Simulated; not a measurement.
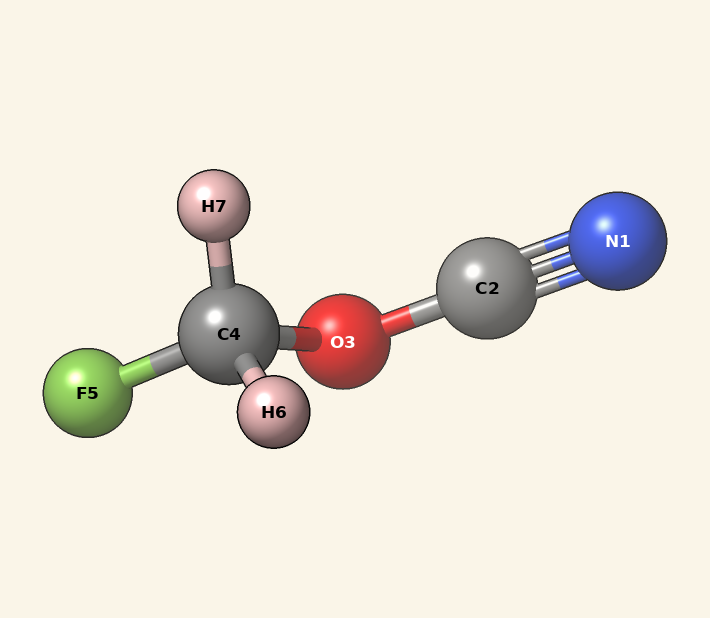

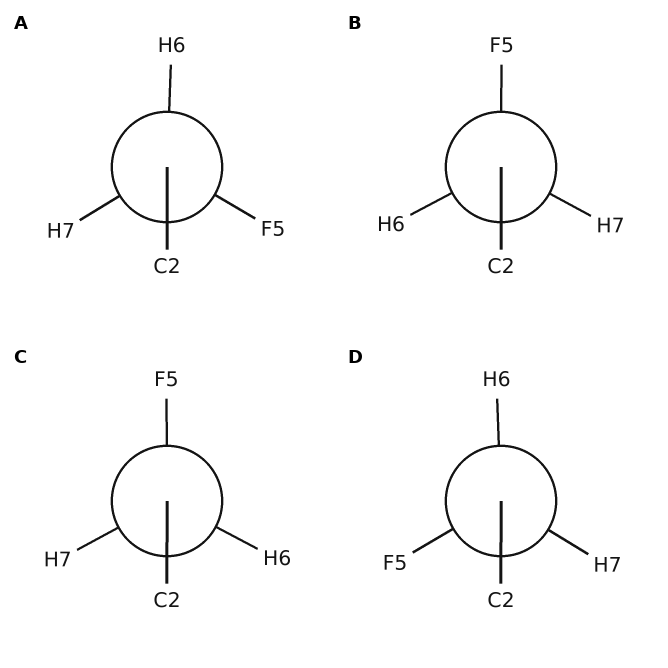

Depth is shown by fading: the farther an atom, the more it takes the colour of the background. Bonds that would overlap in a projection are set slightly apart. The computed structure is the end point of a PBE0-D4/def2-TZVP optimisation.

> Which Newman projection shows the view along O3–C4, with O3 in front?

C. The torsion angle C2–O3–C4–F5 is 180°, antiperiplanar (anti).

A run of the PBE0-D4/def2-TZVP relaxation behind this (7 atoms in its input) took 21 s of wall time on 2 threads of Arm Neoverse V2. The host was shared with other jobs. The program was a development build.
